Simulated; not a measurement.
Input

```
crystal:
  periodic: [false, false, false]
  atoms:
    - {symbol: Cu, position_ang: [-0.020119, 0.097052, -0.057685]}
    - {symbol: C, position_ang: [0.005848, 0.010767, 1.960530]}
    - {symbol: O, position_ang: [0.021093, -0.041314, 3.073775]}
    - {symbol: C, position_ang: [-0.019794, 0.058316, -1.911757]}
    - {symbol: N, position_ang: [0.012962, -0.124822, -3.064874]}
basis:
  gaussian: {orbitals: def2-TZVP, initial_orbitals: start.molden}
total_charge: 1
magnetization: {spin_polarized: true, initial_magnetization: 1}
hamiltonian: {xc: pbe0, dispersion: d4}
scf: {omitted_lower_state_checks: [starts]}
output: {orbitals: {seedname: orbitals}}
```

Command:

```sh
dft run in.yaml --threads 4 --pin off --events-out ev --progress --plain --max-ram 3916MiB
```

Geometry: PBE0-D4/def2-SVP.

The calculation used an electronic-structure code, UKS PBE0-D4/def2-TZVP.

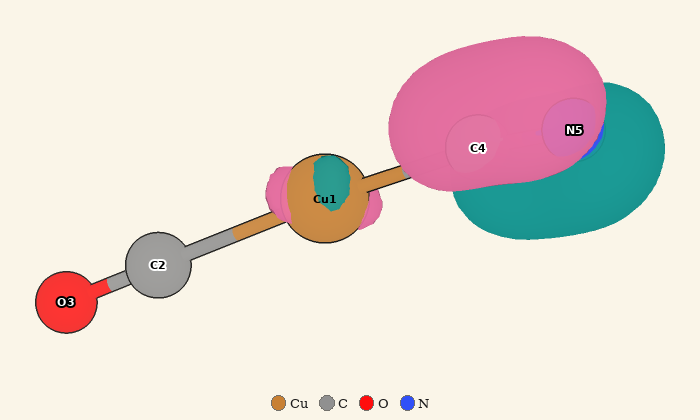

C₂CuNO (Cu(CO)(CN)) (charge +1, doublet). The HOMO−1 (β) at ±0.2 Å⁻³ᐟ² (teal and pink are the two phases), seen at a tilt.

Question: What is the character of this orbital?

Answer: Its weight (Hirshfeld) is mainly on N5 (about 50 %), C4 (about 40 %) and Cu1 (about 5 %); π-bonding across N5–C4. Its energy is −15.17 eV.

The PBE0-D4/def2-TZVP single point behind this (5 atoms in its input) took 6.5 s (wall time) on 4 threads of AMD EPYC 7B13. The host was shared, so the time is rough. The program was a development build.
